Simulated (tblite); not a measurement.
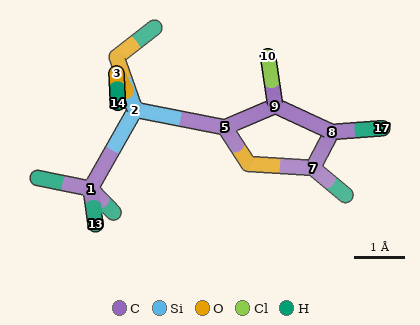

Figure 1. The starting structure (stick view, seen at a tilt; atoms are numbered from 1 in the order of the input).

**C5H7ClO3Si: geometry relaxation (part 1 of 4)**

- system: C5H7ClO3Si, SMILES C[Si](O)(O)c1occc1Cl
- method: GFN2-xTB geometry optimisation, gas phase (tblite 0.8.0)

It belongs to a series of runs on one base structure; here: constitutional isomer.

Input file
```
{"job": {"kind": "relax", "xc": "GFN2-xTB", "basis": "xTB"}, "charge": 0, "multiplicity": 1}
C     -2.055400    -1.087900    -0.847500
Si    -1.269000     0.452800    -0.158800
O     -1.965200     0.967800     1.300200
O     -1.399700     1.701600    -1.341500
C      0.544500     0.112000     0.047000
O      1.236400    -0.481800    -0.903000
C      2.489100    -0.586700    -0.509600
C      2.612800    -0.030400     0.762800
C      1.366200     0.419700     1.124400
Cl     0.903700     1.208400     2.606800
H     -3.063300    -0.835600    -1.258300
H     -1.404600    -1.436100    -1.682200
H     -2.113300    -1.925800    -0.103700
H     -2.083500     0.265700     1.989100
H     -0.634100     2.313200    -1.259200
H      3.281400    -1.039900    -1.071200
H      3.546900    -0.005100     1.294600
```

The first line tells a small driver script what to run in tblite; the rest is the geometry in Å.

Machine: 1 CPU thread, shared host.

Launch command:
```bash
OMP_NUM_THREADS=1 python <driver script> task.json out
```

The program's output
```
step      E/eV     max force
  0    -892.87192    2.482
  1    -893.19996    1.419
  2    -893.28960    0.583
  3    -893.32143    0.662
  4    -893.34672    0.431
  5    -893.36186    0.411
  6    -893.38177    0.355
  7    -893.39364    0.339
  8    -893.40211    0.249
  9    -893.40739    0.180
 10    -893.41228    0.172
 11    -893.41650    0.189
 12    -893.42000    0.185
 13    -893.42385    0.235
 14    -893.42861    0.226
 15    -893.43344    0.186
 16    -893.43706    0.175
 17    -893.43964    0.147
 18    -893.44240    0.193
 19    -893.44637    0.211
 20    -893.45092    0.176
 21    -893.45531    0.172
 22    -893.45986    0.206
 23    -893.46487    0.270
 24    -893.45793    0.970
 25    -893.47124    0.177
 26    -893.47331    0.103
 27    -893.47568    0.186
 28    -893.47636    0.122
 29    -893.47854    0.077
 30    -893.47995    0.102
 31    -893.48103    0.111
 32    -893.48202    0.087
 33    -893.48390    0.076
 34    -893.48503    0.079
 35    -893.48627    0.104
 36    -893.48694    0.113
 37    -893.48774    0.078
 38    -893.48848    0.067
 39    -893.48928    0.081
 40    -893.48995    0.093
 41    -893.49059    0.063
 42    -893.49114    0.060
 43    -893.49171    0.055
 44    -893.49222    0.068
 45    -893.49262    0.054
 46    -893.49290    0.041
 47    -893.49318    0.039
 48    -893.49360    0.067
 49    -893.49420    0.088
 50    -893.49486    0.076
 51    -893.49534    0.056
 52    -893.49563    0.046
 53    -893.49588    0.045
 54    -893.49616    0.046
 55    -893.49640    0.032
 56    -893.49659    0.036
 57    -893.49681    0.039
 58    -893.49714    0.054
 59    -893.49757    0.053
 60    -893.49797    0.041
 61    -893.49822    0.032
 62    -893.49837    0.027
 63    -893.49853    0.038
 64    -893.49870    0.035
 65    -893.49884    0.027
 66    -893.49894    0.033
 67    -893.49905    0.026
 68    -893.49919    0.032
 69    -893.49933    0.026
 70    -893.49942    0.022
 71    -893.49949    0.021
 72    -893.49958    0.025
 73    -893.49971    0.028
 74    -893.49985    0.030
 75    -893.49998    0.032
 76    -893.50008    0.027
 77    -893.50015    0.021
 78    -893.50023    0.023
 79    -893.50031    0.025
 80    -893.50039    0.025
 81    -893.50048    0.027
 82    -893.50057    0.028
 83    -893.50065    0.029
 84    -893.50074    0.037
 85    -893.50086    0.042
 86    -893.50103    0.041
 87    -893.50129    0.046
 88    -893.50158    0.051
 89    -893.50178    0.037
 90    -893.50189    0.025
 91    -893.50197    0.027
 92    -893.50208    0.037
 93    -893.50229    0.041
 94    -893.50253    0.047
 95    -893.50271    0.024
 96    -893.50281    0.021
 97    -893.50285    0.036
 98    -893.50290    0.030
 99    -893.50307    0.013
100    -893.50323    0.019
101    -893.50342    0.027
102    -893.50357    0.029
103    -893.50371    0.027
104    -893.50392    0.028
105    -893.50420    0.037
106    -893.50456    0.046
107    -893.50499    0.052
108    -893.50540    0.066
109    -893.50417    0.117
110    -893.50603    0.060
111    -893.50633    0.050
112    -893.50708    0.073
113    -893.50736    0.045
114    -893.50851    0.062
115    -893.50922    0.046
116    -893.50978    0.068
117    -893.51012    0.046
118    -893.51040    0.041
119    -893.51071    0.039
120    -893.51110    0.037
121    -893.51143    0.041
122    -893.51162    0.064
123    -893.51154    0.088
124    -893.51210    0.057
125    -893.51239    0.035
126    -893.51312    0.043
127    -893.51354    0.059
128    -893.51369    0.030
129    -893.51385    0.038
130    -893.51401    0.039
131    -893.51414    0.034
132    -893.51437    0.033
133    -893.51459    0.035
134    -893.51482    0.037
135    -893.51501    0.035
136    -893.51525    0.054
137    -893.51551    0.040
138    -893.51590    0.037
139    -893.51611    0.035
140    -893.51644    0.043
141    -893.51678    0.042
142    -893.51719    0.036
143    -893.51756    0.051
144    -893.51764    0.074
145    -893.51807    0.037
146    -893.51828    0.043
147    -893.51857    0.029
148    -893.51884    0.043
149    -893.51903    0.030
150    -893.51913    0.033
151    -893.51922    0.028
152    -893.51932    0.021
153    -893.51944    0.021
154    -893.51958    0.030
155    -893.51970    0.029
156    -893.51987    0.029
157    -893.52004    0.026
158    -893.52018    0.055
159    -893.52028    0.020
160    -893.52034    0.028
161    -893.52039    0.024
162    -893.52044    0.022
163    -893.52050    0.022
164    -893.52057    0.022
165    -893.52065    0.021
166    -893.52075    0.022
167    -893.52088    0.025
168    -893.52104    0.034
169    -893.52123    0.043
170    -893.52138    0.032
171    -893.52147    0.026
172    -893.52152    0.025
173    -893.52157    0.027
174    -893.52165    0.028
175    -893.52177    0.037
176    -893.52190    0.040
177    -893.52207    0.035
178    -893.52222    0.024
179    -893.52230    0.033
180    -893.52238    0.021
181    -893.52244    0.018
182    -893.52253    0.022
183    -893.52258    0.022
184    -893.52276    0.033
185    -893.52299    0.046
186    -893.52342    0.058
187    -893.52397    0.070
188    -893.52180    0.246
189    -893.52452    0.043
190    -893.52473    0.033
191    -893.52503    0.039
192    -893.52515    0.029
193    -893.52537    0.028
194    -893.52550    0.019
195    -893.52554    0.030
196    -893.52560    0.016
197    -893.52561    0.014
198    -893.52564    0.011
199    -893.52566    0.010
```

Trajectory as extended XYZ (Å, eV, eV/Å), 47 of the 200 frames kept, from step=0 to step=199
```
17
Properties=species:S:1:pos:R:3:forces:R:3 step=0 energy=-892.87192
C    -2.0554   -1.0879   -0.8475   -0.3760  -0.9070  -0.5990
Si   -1.2690    0.4528   -0.1588   -1.1930   2.1770   0.0010
O    -1.9652    0.9678    1.3002    0.5070  -1.4800  -0.5080
O    -1.3997    1.7016   -1.3415    1.1670  -0.8160   1.8130
C     0.5445    0.1120    0.0470   -0.6150   0.7960   1.3540
O     1.2364   -0.4818   -0.9030    0.0710  -0.5000  -1.0070
C     2.4891   -0.5867   -0.5096    0.8320   0.5750   1.7360
C     2.6128   -0.0304    0.7628    1.8440  -0.8770  -0.9320
C     1.3662    0.4197    1.1244   -1.0300   0.2860   0.1280
Cl    0.9037    1.2084    2.6068    0.2290  -0.3600  -0.6630
H    -3.0633   -0.8356   -1.2583    0.8660  -0.5530   0.3960
H    -1.4046   -1.4361   -1.6822   -0.7270   0.1050   0.5330
H    -2.1133   -1.9258   -0.1037   -0.1620   0.8430  -0.7750
H    -2.0835    0.2657    1.9891    0.1850   1.1350  -1.0000
H    -0.6341    2.3132   -1.2592   -1.0630  -0.4890  -0.2650
H     3.2814   -1.0399   -1.0712   -0.3440  -0.0480  -0.3330
H     3.5469   -0.0051    1.2946   -0.1920   0.1120   0.1200
17
Properties=species:S:1:pos:R:3:forces:R:3 step=4 energy=-893.34672
C    -2.0542   -1.0829   -0.8602   -0.1300  -0.1980  -0.1900
Si   -1.3087    0.4833   -0.1606    0.4050  -0.1340   0.0590
O    -1.9500    0.9361    1.2577   -0.1780   0.1940   0.0230
O    -1.3745    1.6676   -1.2599   -0.2030   0.1570  -0.0130
C     0.5235    0.1310    0.0761    0.1990  -0.0700   0.0980
O     1.2433   -0.4794   -0.8939    0.0320  -0.0620  -0.0870
C     2.5110   -0.5800   -0.4767    0.0400   0.0580   0.1720
C     2.6545   -0.0418    0.7645    0.1050  -0.0710  -0.0740
C     1.3661    0.4154    1.1169    0.0970   0.0260   0.1400
Cl    0.9208    1.1891    2.5737    0.0850  -0.0070   0.0360
H    -3.0407   -0.8755   -1.2485   -0.1730  -0.1190  -0.0900
H    -1.4378   -1.4414   -1.6734   -0.0300  -0.0740  -0.1480
H    -2.1275   -1.8876   -0.1363   -0.0500   0.0450   0.0590
H    -2.0758    0.3026    1.9588    0.0150   0.0710   0.0240
H    -0.6722    2.3133   -1.2746   -0.1020   0.1290  -0.0340
H     3.2539   -1.0426   -1.0956   -0.1780  -0.0250  -0.1770
H     3.5613    0.0049    1.3219    0.0650   0.0790   0.2010
17
Properties=species:S:1:pos:R:3:forces:R:3 step=9 energy=-893.40739
C    -2.0690   -1.0949   -0.8909    0.0240   0.0500   0.0440
Si   -1.2802    0.4668   -0.1613   -0.1180  -0.0990  -0.0940
O    -1.9735    0.9546    1.2292    0.0160  -0.0290  -0.0790
O    -1.4054    1.6830   -1.2231   -0.0710   0.0150  -0.0850
C     0.5533    0.1206    0.1008   -0.0950   0.0180   0.0140
O     1.2643   -0.4839   -0.8771   -0.0130   0.0230   0.1400
C     2.5323   -0.5824   -0.4647    0.0420  -0.0260  -0.0340
C     2.6924   -0.0486    0.7766    0.0000   0.0190   0.0380
C     1.4030    0.4085    1.1357   -0.0360  -0.0190   0.0180
Cl    0.9488    1.1866    2.5862    0.1080  -0.0060   0.0740
H    -3.0707   -0.9127   -1.2685    0.0750   0.0520  -0.0060
H    -1.4606   -1.4690   -1.7088   -0.0980  -0.0460   0.0330
H    -2.1433   -1.8740   -0.1358    0.0230  -0.0310  -0.0790
H    -2.0698    0.3414    1.9522   -0.0060   0.0700   0.0630
H    -0.7200    2.3427   -1.2874   -0.0750   0.0830   0.0230
H     3.2126   -1.0502   -1.1433    0.1710  -0.0400  -0.0200
H     3.5787    0.0236    1.3701    0.0510  -0.0330  -0.0490
17
Properties=species:S:1:pos:R:3:forces:R:3 step=13 energy=-893.42385
C    -2.0739   -1.1003   -0.8982    0.0050  -0.0300  -0.0440
Si   -1.2876    0.4600   -0.1812    0.1220   0.0780   0.0600
O    -1.9811    0.9514    1.2071   -0.0220   0.0160  -0.0190
O    -1.4298    1.6889   -1.2329    0.0380  -0.1000  -0.0180
C     0.5528    0.1188    0.1168    0.0590  -0.0220  -0.0190
O     1.2705   -0.4885   -0.8566   -0.0100  -0.0280  -0.1020
C     2.5476   -0.5868   -0.4619   -0.0890   0.0160   0.0530
C     2.7028   -0.0502    0.7815    0.0020  -0.0180   0.0030
C     1.4105    0.4031    1.1496    0.0290   0.0030  -0.0150
Cl    0.9853    1.1848    2.6119    0.0810  -0.0550  -0.0290
H    -3.0705   -0.9077   -1.2776   -0.0440   0.0320   0.0250
H    -1.4853   -1.4905   -1.7189    0.0400  -0.0200  -0.0600
H    -2.1438   -1.8823   -0.1481   -0.0380  -0.0170   0.0030
H    -2.0679    0.3755    1.9619    0.0310   0.0450  -0.0210
H    -0.7609    2.3687   -1.2831   -0.1220   0.0110   0.0400
H     3.2312   -1.0547   -1.1517   -0.0750   0.1060   0.1960
H     3.5932    0.0219    1.3716   -0.0060  -0.0160  -0.0520
17
Properties=species:S:1:pos:R:3:forces:R:3 step=17 energy=-893.43964
C    -2.0743   -1.1069   -0.9131    0.0060  -0.0040  -0.0060
Si   -1.2740    0.4536   -0.1913   -0.0700  -0.0810   0.0290
O    -1.9941    0.9547    1.1794   -0.0020   0.0770   0.0110
O    -1.4458    1.6683   -1.2528    0.0830  -0.1130  -0.0450
C     0.5600    0.1143    0.1281   -0.0130   0.0240   0.0030
O     1.2720   -0.4951   -0.8492    0.0130   0.0330   0.0260
C     2.5437   -0.5889   -0.4488    0.0440  -0.0190  -0.0370
C     2.7103   -0.0547    0.7893   -0.0030  -0.0110  -0.0090
C     1.4219    0.3976    1.1589   -0.0020   0.0170   0.0130
Cl    1.0445    1.1691    2.6332   -0.0780   0.0240   0.0500
H    -3.0739   -0.8937   -1.2787    0.0170   0.0140   0.0250
H    -1.5054   -1.5157   -1.7407    0.0370   0.0670  -0.0220
H    -2.1538   -1.8921   -0.1655   -0.0260   0.0340   0.0120
H    -2.0566    0.4233    1.9672    0.0490  -0.0110  -0.0210
H    -0.8370    2.4032   -1.2673   -0.0950   0.0240   0.0420
H     3.2439   -1.0400   -1.1191    0.0510  -0.0750  -0.0880
H     3.6116    0.0149    1.3606   -0.0110   0.0000   0.0170
17
Properties=species:S:1:pos:R:3:forces:R:3 step=22 energy=-893.45986
C    -2.0739   -1.1145   -0.9292   -0.0330   0.0530   0.0820
Si   -1.2711    0.4274   -0.1864    0.1040   0.1710  -0.0490
O    -2.0069    0.9892    1.1567    0.0800  -0.0960  -0.0030
O    -1.4129    1.5904   -1.3047    0.0500   0.0990  -0.0880
C     0.5689    0.1171    0.1446    0.0450  -0.0610   0.0100
O     1.2789   -0.4899   -0.8374    0.0320  -0.0420  -0.0130
C     2.5551   -0.5955   -0.4461   -0.0160   0.0470   0.0250
C     2.7196   -0.0630    0.7946    0.0540   0.0250   0.0040
C     1.4350    0.3973    1.1739    0.0490  -0.0550  -0.0010
Cl    1.0710    1.1550    2.6654   -0.0640  -0.0260  -0.0820
H    -3.0730   -0.8722   -1.2727   -0.0260   0.0020  -0.0910
H    -1.5107   -1.5075   -1.7699   -0.0390   0.0270   0.0940
H    -2.1762   -1.8939   -0.1817    0.0580  -0.1160  -0.0280
H    -2.0178    0.4760    1.9600    0.0010   0.0550   0.0140
H    -0.9835    2.4416   -1.2218   -0.1190  -0.1160   0.0540
H     3.2646   -1.0522   -1.1134   -0.1640   0.0370   0.0260
H     3.6258    0.0066    1.3583   -0.0120  -0.0040   0.0460
17
Properties=species:S:1:pos:R:3:forces:R:3 step=26 energy=-893.47331
C    -2.0786   -1.1092   -0.9241   -0.0120  -0.0160  -0.0010
Si   -1.2577    0.4291   -0.1920   -0.0500   0.0340  -0.0220
O    -2.0011    0.9952    1.1457    0.0810  -0.0070  -0.0260
O    -1.3960    1.5689   -1.3358    0.0110  -0.0130   0.0220
C     0.5762    0.1117    0.1539    0.0230  -0.0470  -0.0460
O     1.2846   -0.4907   -0.8298    0.0340  -0.0460  -0.0380
C     2.5613   -0.5925   -0.4427   -0.0190  -0.0020   0.0030
C     2.7304   -0.0621    0.7989    0.0300  -0.0200  -0.0010
C     1.4442    0.3907    1.1806    0.0320  -0.0310  -0.0270
Cl    1.0687    1.1461    2.6648   -0.0590   0.0220   0.0370
H    -3.0735   -0.8675   -1.2821   -0.0260   0.0270   0.0070
H    -1.5195   -1.4978   -1.7665    0.0510  -0.0040  -0.0010
H    -2.1774   -1.9053   -0.1937    0.0230  -0.0340   0.0230
H    -2.0014    0.5014    1.9607    0.0130   0.0300   0.0070
H    -1.0539    2.4483   -1.1974   -0.0460   0.0540   0.0080
H     3.2536   -1.0586   -1.1201   -0.0730   0.0530   0.0500
H     3.6331    0.0044    1.3695   -0.0120  -0.0010   0.0050
17
Properties=species:S:1:pos:R:3:forces:R:3 step=30 energy=-893.47995
C    -2.0824   -1.1141   -0.9289    0.0260   0.0170   0.0120
Si   -1.2505    0.4196   -0.2030    0.0590   0.0600   0.0570
O    -1.9816    1.0132    1.1287    0.0220   0.0430  -0.0400
O    -1.3688    1.5503   -1.3573   -0.0240   0.0790   0.0280
C     0.5824    0.0999    0.1571    0.0190  -0.0150   0.0290
O     1.2928   -0.4993   -0.8254    0.0070  -0.0130   0.0100
C     2.5670   -0.5950   -0.4355    0.0150  -0.0220  -0.0020
C     2.7399   -0.0676    0.8070   -0.0430  -0.0010  -0.0060
C     1.4506    0.3813    1.1859   -0.0400  -0.0110   0.0000
Cl    1.0646    1.1348    2.6735   -0.0280  -0.0220  -0.0470
H    -3.0759   -0.8552   -1.2811    0.0090  -0.0450  -0.0070
H    -1.5172   -1.4919   -1.7725   -0.0160  -0.0310  -0.0200
H    -2.1801   -1.9167   -0.2049    0.0080  -0.0060   0.0040
H    -1.9733    0.5465    1.9584    0.0230  -0.0050   0.0250
H    -1.1680    2.4653   -1.1708   -0.0330  -0.0220  -0.0080
H     3.2494   -1.0584   -1.1188    0.0670  -0.0030  -0.0050
H     3.6442   -0.0005    1.3777   -0.0680  -0.0030  -0.0290
17
Properties=species:S:1:pos:R:3:forces:R:3 step=35 energy=-893.48627
C    -2.0729   -1.1143   -0.9284   -0.0120  -0.0090  -0.0090
Si   -1.2350    0.4251   -0.2088   -0.0590  -0.0340  -0.0200
O    -1.9473    1.0460    1.1194   -0.0280   0.0230   0.0030
O    -1.3533    1.5601   -1.3588   -0.0380  -0.0570  -0.0430
C     0.5862    0.0767    0.1536   -0.0320   0.0010  -0.0450
O     1.3019   -0.5192   -0.8256   -0.0230  -0.0130  -0.0400
C     2.5749   -0.6071   -0.4318   -0.0130   0.0080   0.0000
C     2.7332   -0.0770    0.8108    0.0360  -0.0140   0.0160
C     1.4433    0.3646    1.1873   -0.0280  -0.0160  -0.0330
Cl    1.0351    1.1198    2.6664    0.0030  -0.0210  -0.0170
H    -3.0698   -0.8613   -1.2776    0.0190  -0.0100   0.0010
H    -1.5160   -1.4952   -1.7780   -0.0040   0.0150   0.0160
H    -2.1722   -1.9246   -0.2117    0.0460   0.0480   0.0260
H    -1.9368    0.5913    1.9560    0.0220  -0.0050   0.0180
H    -1.2812    2.4864   -1.1492    0.0070   0.0880   0.0390
H     3.2701   -1.0543   -1.1140    0.0300  -0.0150   0.0180
H     3.6326   -0.0049    1.3804    0.0740   0.0110   0.0720
```

The GFN2-xTB geometry optimisation behind this (17 atoms in its input) took 3.1 s (wall time) on one thread of Arm Neoverse N1, with a peak memory of 0.18 GiB. The machine was shared with other jobs.
